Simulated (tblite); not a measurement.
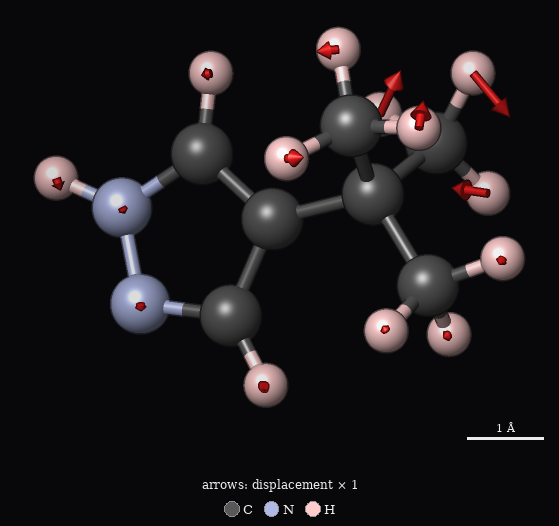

This is a relaxation of C7H12N2. The starting structure is drawn; red arrows show the displacements, at their true length. The two geometries are superimposed by the best rigid fit.

The picture is a ball-and-stick view, seen at a tilt.

All numbers below come from GFN2-xTB geometry optimisation, gas phase in tblite 0.8.0. 

Question: Which element moves most?

Answer: Hydrogen: up to 0.77 Å, against 0.11 Å for nitrogen.

Question: What did the optimiser do to the structure, and how much energy did it gain?

Answer: The largest moves after the best rigid fit, 0.77 Å, are those of H atoms. Largest moves by element: H 0.77 Å, N 0.11 Å, C 0.07 Å. Near-neighbour distances that change, for instance: H–N 1.062 → 1.007 Å, C–H 1.140 → 1.088 Å, C–C 1.493 → 1.530 Å, C–N 1.350 → 1.318 Å. Bond angles that change, for instance: N–C–H 127.9° → 119.6°, C–C–H 124.2° → 131.5°, H–C–H 115.1° → 108.4°. Groups turn about C–C by about 40°. The energy falls by 18.4 kcal/mol in 75 geometry steps. The run took 0.44 s on 1 thread of Arm Neoverse V2, on a shared host.
